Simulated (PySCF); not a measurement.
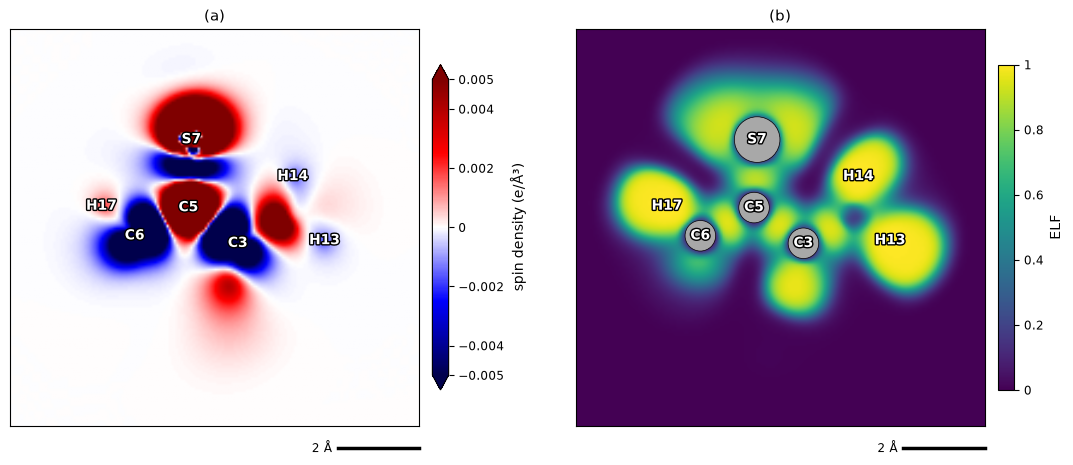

Figure 1: C₆H₁₀S (SMILES C=C[C@H](C)[C](C)[S-]) (charge −1, doublet). (a) spin density; (b) ELF on the plane of atoms C5, C6 and H17. Grey discs cover the atomic cores in the ELF map.

Geometry: GFN2-xTB.

The calculation used UKS B3LYP, pcH-1 on C H S, non-relativistic, mean-field spin-orbit, GIAO in PySCF 2.14.0, density-fitted response routines.

```xyz
17

C    -1.0253    1.8849   -0.4173
C    -1.0354    0.6844    0.1824
C    -0.3058   -0.5174   -0.3164
C    -1.0914   -1.8113   -0.1314
C     0.9443   -0.4518    0.5192
C     1.9997    0.5046    0.0624
S     1.0438   -1.1500    2.0571
H    -0.6133    2.0191   -1.4065
H    -1.4084    2.7733    0.0627
H    -1.4564    0.5817    1.1744
H    -0.0445   -0.3845   -1.3779
H    -0.5383   -2.6526   -0.5478
H    -2.0653   -1.7469   -0.6192
H    -1.2310   -1.9924    0.9318
H     1.6021    1.5264   -0.0329
H     2.3941    0.2226   -0.9240
H     2.8241    0.5219    0.7735
```

Question: What do the fields say about this system?

Answer: The section cuts through C, S and H sites. C–S (1.69 Å): the ELF peaks at about 0.90 between the atoms, as expected for localised, covalent bonding. C–H (1.09 Å): the ELF climbs to about 1 towards the hydrogen, as it does in any bond to H (a covalent bond by its length). C–C (1.51 Å): the ELF peaks at about 0.95 between the atoms (a covalent bond). The ELF also peaks beside S7, away from the bonds: non-bonding electrons, paired or unpaired. The unpaired spin (1 electron) lies mostly on C5 (about 0.4), S7 (about 0.3) and C1 (about 0.1), in electrons by Hirshfeld's partition.

Time and hardware: the PySCF run behind this (17 atoms in its input) needed 74 s of wall time on one thread of Arm Neoverse V2, with a peak memory of 1 GiB. The host was shared with other jobs, which can slow a run.
